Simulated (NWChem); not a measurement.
**CsNa (NaCs) at 3 levels**

We compute a comparison of 3 runs (B3LYP5/x2c-TZVPall, SPZ81/6-31G*/LANL2DZ, B2PLYP/def2-SVP) of CsNa (NaCs). 

The calculation is run with NWChem 7.3.0.

**1. The molecule**

The species is CsNa (2 atoms), typed as a singlet with charge 0. SMILES: `[Na][Cs]`. The shape comes from GFN2-xTB, which is rough for such elements, and wasn't checked as a minimum.

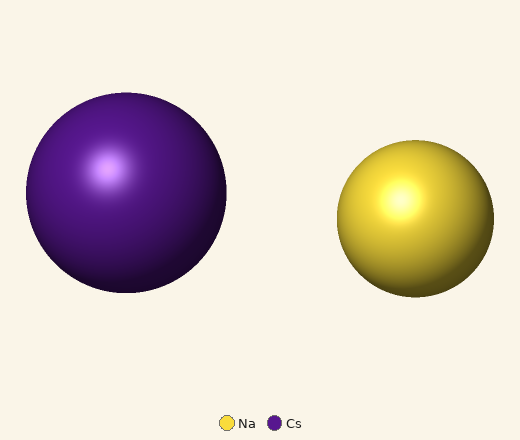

Viewed from a chosen angle; sodium yellow, caesium purple.

**2. Magnetic shielding at B3LYP5/x2c-TZVPall (ZORA) (run 1)**

Contents of a.xyz:

```xyz
2

Na     0.000000     0.000000     0.000000
Cs     0.000000     0.000000     3.386320
```

Contents of a.nw:

```
start a
memory stack 880 mb heap 220 mb global 1100 mb
charge 0

geometry units angstrom noautosym nocenter noautoz
   load format xyz a.xyz
end

basis spherical bse
   Na library x2c-TZVPall
   Cs library x2c-TZVPall
end

relativistic
   zora on
end

dft
   xc vwn_5 0.19 lyp 0.81 hfexch 0.20 slater 0.80 becke88 nonlocal 0.72
   grid fine
   iterations 100
   mulliken
   print low
end

property
   shielding
end

task dft property
```

Launch:

```console
$ nwchem a.nw > a.out
```

The log of the run:

```text
Northwest Computational Chemistry Package (NWChem) 7.3.0
             --------------------------------------------------------

           Job information
           ---------------

    nwchem branch   = 7.3.0
    use scalapack   = T
    input           = a.nw
    prefix          = a.
    data base       = ./a.db
    status          = startup
    nproc           =        1

           Memory information
           ------------------

    heap     =     28835840 doubles =      220.0 Mbytes
    stack    =    115343357 doubles =      880.0 Mbytes
    global   =    144179200 doubles =     1100.0 Mbytes (distinct from heap & stack)
    total    =    288358397 doubles =     2200.0 Mbytes
    verify   = yes
    hardfail = no

[... 68 lines left out ...]
  convergence criterion.
[... 11 lines left out ...]
 dft_zora_read: failed to open./a.zora_sf
[... 23 lines left out ...]
   convergence    iter        energy       DeltaE   RMS-Dens  Diis-err    time
[... 27 lines left out ...]
      One electron energy =   -11171.593970945756
[... 1 line left out ...]
    Exchange-Corr. energy =     -208.131688798308
[... 55 lines left out ...]
       Convergence  1.0D-04
[... 36 lines left out ...]
      1         0.0000      0.8653     -0.5012
      2        -0.0000      0.5012      0.8653
      3         1.0000      0.0000      0.0000

      Atom:    2  Cs
        Diamagnetic
   5712.9003     -0.0000      0.0000
     -0.0000   5712.9003     -0.0000
      0.0000     -0.0000   5715.0247

        Paramagnetic
   -475.5916     -0.0000     -0.0000
     -0.0000   -475.5916     -0.0000
     -0.0000     -0.0000      5.3327

        Total Shielding Tensor
   5237.3087     -0.0000     -0.0000
     -0.0000   5237.3087     -0.0000
     -0.0000     -0.0000   5720.3573

           isotropic =    5398.3249
          anisotropy =     483.0486

          Principal Components and Axis System
                 1           2           3
             5720.3573   5237.3087   5237.3087

      1        -0.0000     -0.0492      0.9988
      2        -0.0000      0.9988      0.0492
      3         1.0000      0.0000      0.0000

 Task  times  cpu:      377.3s     wall:      377.3s
 Total times  cpu:      377.3s     wall:      377.3s
```

It took 6.3 min on 1 thread of Intel Xeon Platinum 8259CL at 2.50GHz (Skylake/Cascade Lake), shared host; peak memory 0.12 GiB.

**3. The charge distribution at SPZ81/6-31G(d)/LANL2DZ (core potential, spherical functions) (run 2)**

Contents of csna.nw:

```
start csna
title "CsNa"
memory total 2200 mb
geometry units angstrom noautoz
  Na       0.000000       0.000000       0.000000
  Cs       0.000000       0.000000       3.386320
end
basis "ao basis" spherical bse
  Na library 6-31G*
  Cs library LANL2DZ
end
ecp bse
  Cs library LANL2DZ
end
dft
  xc slater perdew81
  mult 1
  grid fine
  convergence energy 1e-05
  direct
  maxiter 200
end
property
  electrondensity
  mulliken
  efieldgrad
  moldenfile
  molden_norm janpa
end
task dft property
```

Launch:

```console
$ nwchem csna.nw > csna.out
```

The log of the run:

```text
Northwest Computational Chemistry Package (NWChem) 7.3.0
             --------------------------------------------------------

           Job information
           ---------------

    nwchem branch   = 7.3.0
    use scalapack   = T
    input           = csna.nw
    prefix          = csna.
    data base       = ./csna.db
    status          = startup
    nproc           =        1

           Memory information
           ------------------

    heap     =     72089598 doubles =      550.0 Mbytes
    stack    =     72089595 doubles =      550.0 Mbytes
    global   =    144179200 doubles =     1100.0 Mbytes (distinct from heap & stack)
    total    =    288358393 doubles =     2200.0 Mbytes
    verify   = yes
    hardfail = no

[... 92 lines left out ...]
  convergence criterion.
[... 42 lines left out ...]
          Convergence on density requested:  1.00D-05
[... 20 lines left out ...]
          Convergence Information
[... 29 lines left out ...]
 Total energy =    -181.435544
[... 36 lines left out ...]
   convergence    iter        energy       DeltaE   RMS-Dens  Diis-err    time
[... 11 lines left out ...]
           Coulomb energy =      111.320827124870
[... 18 lines left out ...]
                       DFT Final Molecular Orbital Analysis
[... 343 lines left out ...]
 Principal components (a.u.) and orientation
 of principal axis w.r.t. absolute frame                      Asymmetry parameter eta
 --------------------------------------------------------------------------------------
       -0.000953       0.000477       0.000477                       0.000000

        0.000000       0.000000       1.000000
       -0.000000       1.000000       0.000000
        1.000000      -0.000000       0.000000

          ---------------------
          Electron/spin density
          ---------------------

 1 a.u. = 4.80286 10**(-10) esu

 Total electron density
 ----------------------
   Point      X         Y         Z      Density (a.u.)
    1 Na   0.00000   0.00000  -5.33268     781.920023
    2 Cs   0.00000   0.00000   1.06654       0.000038
 MOLDEN output will be written to the file ./csna.molden
  do_norm_janpa  T
  do_norm_nwchem  F
  molden scftype: RHF                  spinref:                     1

 Task  times  cpu:        1.4s     wall:        1.4s
 Total times  cpu:        1.5s     wall:        1.5s
```

Wall time 2 s (1 thread of Intel Xeon Platinum 8259CL at 2.50GHz (Skylake/Cascade Lake), shared host); peak memory 0.11 GiB.

**4. A single-point energy at B2PLYP/def2-SVP (core potential) (run 3)**

Contents of calc.nw:

```
start calc
memory stack 880 mb heap 220 mb global 1100 mb
charge 0

geometry noautosym nocenter noautoz
Na       0.000000       0.000000       0.000000
Cs       0.000000       0.000000       3.386320
end

basis "ao basis" spherical bse
Na library def2-SVP
Cs library def2-SVP
end

ecp bse
Cs library def2-SVP
end

dft
xc hfexch 0.53 becke88 0.47 lyp 0.73 mp2 0.27
dftmp2 semidirect
mult 1
grid fine
maxiter 150
vectors input hcore
mulliken
print low
end

mp2
freeze core 1
end

task dft energy
```

Launch:

```console
$ nwchem calc.nw > calc.out
```

The log of the run:

```text
Northwest Computational Chemistry Package (NWChem) 7.3.0
             --------------------------------------------------------

           Job information
           ---------------

    nwchem branch   = 7.3.0
    use scalapack   = T
    input           = calc.nw
    prefix          = calc.
    data base       = ./calc.db
    status          = startup
    nproc           =        1

           Memory information
           ------------------

    heap     =     28835840 doubles =      220.0 Mbytes
    stack    =    115343357 doubles =      880.0 Mbytes
    global   =    144179200 doubles =     1100.0 Mbytes (distinct from heap & stack)
    total    =    288358397 doubles =     2200.0 Mbytes
    verify   = yes
    hardfail = no

[... 30 lines left out ...]
            Nuclear Dipole moment (a.u.)
[... 57 lines left out ...]
   convergence    iter        energy       DeltaE   RMS-Dens  Diis-err    time
[... 13 lines left out ...]
         Total DFT energy =     -182.131661326257
      One electron energy =     -291.943682605833
           Coulomb energy =      111.677051145574
    Exchange-Corr. energy =      -17.335672820879
 Nuclear repulsion energy =       15.470642954880
[... 36 lines left out ...]
  AO/Fock/Back tols     =   1.0D-09  1.0D-09  1.0D-09

 GA uses MA = F    GA memory limited = T

 Available:
  local mem=  9.68D+07
 global mem=  1.44D+08
 local disk=  0.00D+00
   1 passes of   9:        3145728                       9758                    693943.
   1 passes of   9: M     96789976           G      144176158           F      93644248.

 Semi-direct pass number   1 of   1  for RHF alpha+beta  at        3.4s
 Done moints_semi at        3.6s
 Done maket at        3.6s
 Done multipass loop at        3.6s

          -------------------------------------------
          DFT energy                    -182.131661326257
          Unscaled MP2 energy             -0.074304681848
          Total DFT+MP2 energy          -182.151723590356
          -------------------------------------------

 -----------------------
 Task  times  cpu:        3.6s     wall:        3.6s
 Total times  cpu:        3.6s     wall:        3.6s
```

It took 4.5 s on 1 thread of Intel Xeon Platinum 8259CL at 2.50GHz (Skylake/Cascade Lake), shared host; peak memory 0.1 GiB.

**5. All runs side by side**

| run | level | task | SCF iteration cap | symmetry | energy (Eh) | wall time |
| --- | --- | --- | --- | --- | --- | --- |
| 1 | B3LYP5/x2c-TZVPall (ZORA) | nmr | 100 | none | -8060.125037 | 6.3 min |
| 2 | SPZ81/6-31G*/LANL2DZ (core potential, spherical functions) | properties | 200 | auto | -181.242447 | 2 s |
| 3 | B2PLYP/def2-SVP (core potential) | energy | 150 | none | -182.151724 | 4.5 s |

**6. Summary of results**

| quantity | value |
| --- | --- |
| run 3: total energy | -182.15172 Eh |

**Reading.** Totals of different functionals can't be ranked against each other. All runs together took 6.4 min, the longest 6.3 min.
